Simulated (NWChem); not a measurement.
**SiH2Br (charge −1): energy and gradient calculation**

System: SiH2Br, charge −1, multiplicity 4.
Method: r2SCAN50/STO-6G, UKS (NWChem 7.3.0).

The geometry comes from this level: GFN2-xTB.

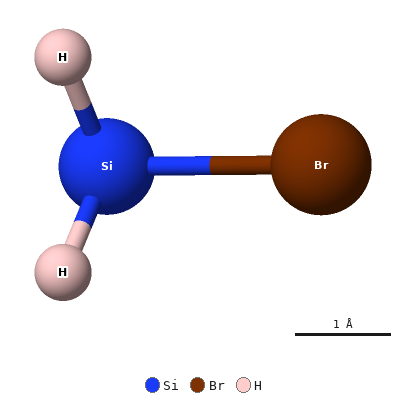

**Figure 1.** The input geometry (ball-and-stick view, seen at a tilt). Bond lengths as drawn: Br–Si 2.43 Å and H–Si 1.50 Å.

**Input file**
```
start m1
title "BrH2Si"
memory total 2200 mb
charge -1

geometry units angstrom noautosym nocenter noautoz
  load m1.xyz
end

basis spherical bse
  * library STO-6G
end

dft
  xc hyb_mgga_xc_r2scan50
  mult 4
  grid fine
  convergence energy 1e-07
  iterations 75
  print low
end

task dft gradient
```

**File m1.xyz**
```
4
BrH2Si
Si    -0.191960    -0.343010    -0.619410
Br     1.687710    -0.271360     0.911070
H     -1.209900    -0.529990     0.461390
H     -0.285850     1.144360    -0.753060
```

Launched with:
```bash
nwchem m1.nw > m1.out
```

**The program's output**
```
Northwest Computational Chemistry Package (NWChem) 7.3.0
             --------------------------------------------------------

           Job information
           ---------------

    nwchem branch   = 7.3.0
    use scalapack   = T
    input           = m1.nw
    prefix          = m1.
    data base       = ./m1.db
    status          = startup
    nproc           =        1

           Memory information
           ------------------

    heap     =     72089594 doubles =      550.0 Mbytes
    stack    =     72089599 doubles =      550.0 Mbytes
    global   =    144179200 doubles =     1100.0 Mbytes (distinct from heap & stack)
    total    =    288358393 doubles =     2200.0 Mbytes
    verify   = yes
    hardfail = no

           Directory information
           ---------------------

  0 permanent = .
  0 scratch   = .

                                NWChem Input Module
                                -------------------

                                      BrH2Si
                                      ------

 Scaling coordinates for geometry "geometry" by  1.889725989
 (inverse scale =  0.529177249)

                             Geometry "geometry" -> ""
                             -------------------------

 Output coordinates in angstroms (scale by  1.889725989 to convert to a.u.)

  No.       Tag          Charge          X              Y              Z
 ---- ---------------- ---------- -------------- -------------- --------------
    1 Si                  14.0000    -0.19196000    -0.34301000    -0.61941000
    2 Br                  35.0000     1.68771000    -0.27136000     0.91107000
    3 H                    1.0000    -1.20990000    -0.52999000     0.46139000
    4 H                    1.0000    -0.28585000     1.14436000    -0.75306000

      Atomic Mass
      -----------

      Si                27.976930
      Br                79.916500
      H                  1.007825

 Effective nuclear repulsion energy (a.u.)     129.6442528129

            Nuclear Dipole moment (a.u.)
            ----------------------------
        X                 Y               Z
 ---------------- ---------------- ----------------
   103.7207478284   -25.8615993523    43.3201541512

            XYZ format geometry
            -------------------
     4
 geometry
 Si                   -0.19196000    -0.34301000    -0.61941000
 Br                    1.68771000    -0.27136000     0.91107000
 H                    -1.20990000    -0.52999000     0.46139000
 H                    -0.28585000     1.14436000    -0.75306000

 ==============================================================================
                                internuclear distances
 ------------------------------------------------------------------------------
       center one      |      center two      | atomic units |  angstroms
 ------------------------------------------------------------------------------
    2 Br               |   1 Si               |     4.58260  |     2.42501
    3 H                |   1 Si               |     2.82784  |     1.49643
    4 H                |   1 Si               |     2.82762  |     1.49631
 ------------------------------------------------------------------------------
                         number of included internuclear distances:          3
 ==============================================================================

 ==============================================================================
                                 internuclear angles
 ------------------------------------------------------------------------------
        center 1       |       center 2       |       center 3       |  degrees
 ------------------------------------------------------------------------------
    2 Br               |   1 Si               |   3 H                |    94.31
    2 Br               |   1 Si               |   4 H                |    94.34
    3 H                |   1 Si               |   4 H                |    98.40
 ------------------------------------------------------------------------------
                            number of included internuclear angles:          3
 ==============================================================================

 Summary of "ao basis" -> "" (spherical)
 ------------------------------------------------------------------------------
       Tag                 Description            Shells   Functions and Types
 ---------------- ------------------------------  ------  ---------------------
 *                           STO-6G                   on all atoms

                                 NWChem DFT Module
                                 -----------------

                                      BrH2Si

                      Basis "ao basis" -> "ao basis" (spherical)
                      -----
  [basis functions not shown]

 Summary of "ao basis" -> "ao basis" (spherical)
 ------------------------------------------------------------------------------
       Tag                 Description            Shells   Functions and Types
 ---------------- ------------------------------  ------  ---------------------
 Si                          STO-6G                  5        9   3s2p
 Br                          STO-6G                  8       18   4s3p1d
 H                           STO-6G                  1        1   1s

  Caching 1-el integrals
  number of electrons :                   52
  multiplicity        :                    4
 ------------------------------------------------------------------------
  no. of electrons and multiplicity not compatible                  52
 ------------------------------------------------------------------------
 ------------------------------------------------------------------------
  current input line :
    23: task dft gradient
 ------------------------------------------------------------------------
 ------------------------------------------------------------------------
 There is an error in the input file
 ------------------------------------------------------------------------

0: no. of electrons and multiplicity not compatible:Received an Error in Communication
  Errorcode: 52
```

**What the run reported**

| quantity | value |
| --- | --- |
| outcome | refused by the program |
| hardware | 1 thread of AMD EPYC (Zen 5), 16 GiB of memory available, shared host |

**What went wrong**

Some settings of this run were drawn to be unusual or wrong (multiplicity set to 4 (from 1)). The program refused the input: “no. of electrons and multiplicity not compatible”

Run time: the NWChem run behind this (4 atoms in its input) lasted 0.52 s of wall time on one thread of AMD EPYC 9R45 (Zen 5). The machine was shared with other jobs, which can slow a run.
